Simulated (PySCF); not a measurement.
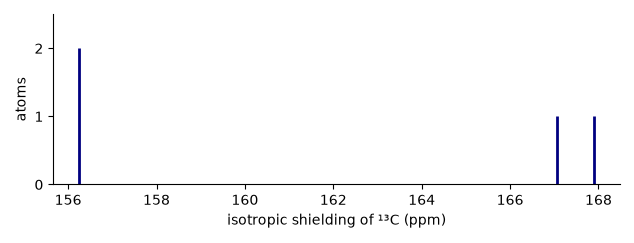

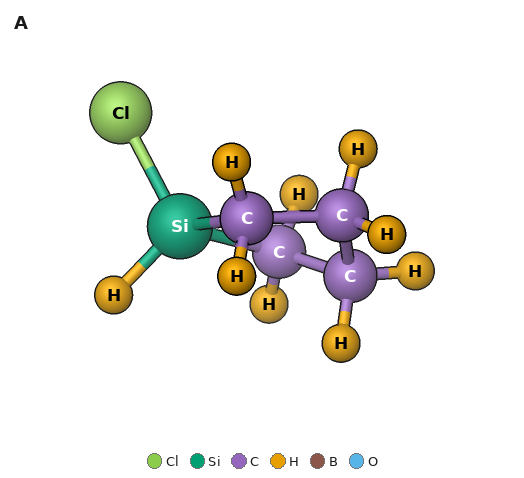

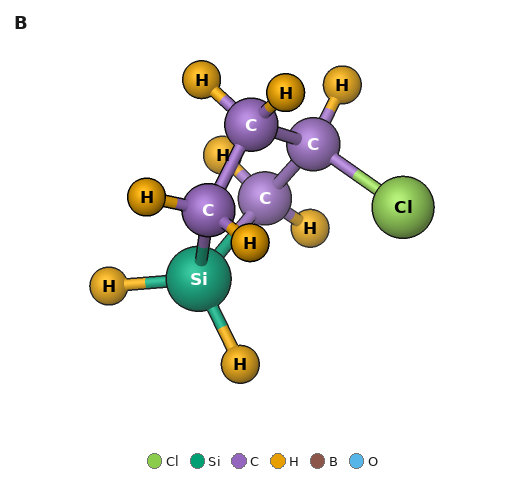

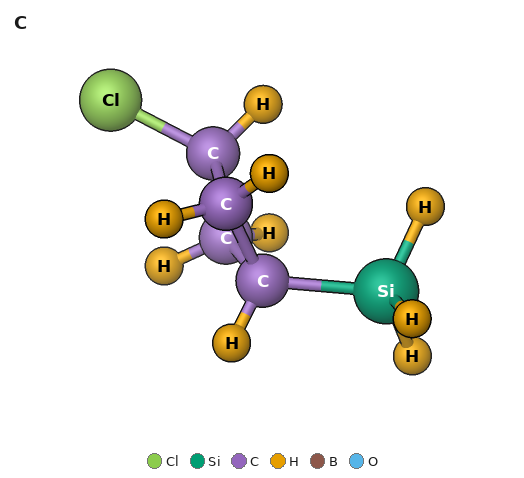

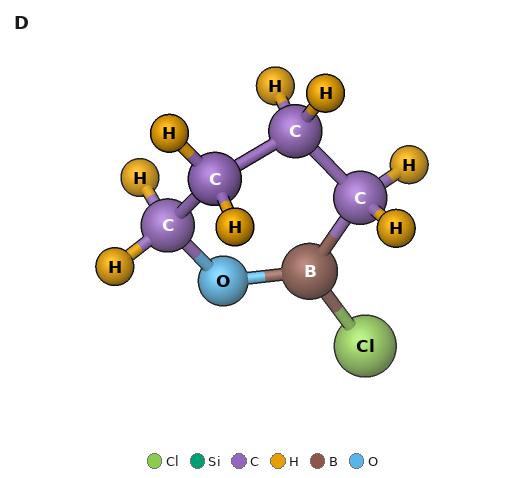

The sticks are computed shieldings of one of the molecules, for one fixed geometry (GFN2-xTB) with near-equal lines merged to their mean. Low shielding means a high chemical shift. Method: GIAO PBE0/pcSseg-1 NMR shielding, non-relativistic, gas phase (PySCF 2.14.0).

> Which molecule gives this pattern?

A, `Cl[SiH]1CCCC1`. Its 4 C atoms give lines at 156.2 (2 atoms), 167.1, 167.9 ppm.

The geometry is semi-empirical. Around B, Si such bond lengths and angles can be off by a tenth of an ångström or more and by several degrees, and values that hang on the shape move with them.

Time and hardware: 4 timed runs behind this (PBE0/pcSseg-1 NMR shielding; inputs of 15 atoms) took 38 to 47 s of wall time each, on one thread of Arm Neoverse N1. The hosts were shared with other jobs.
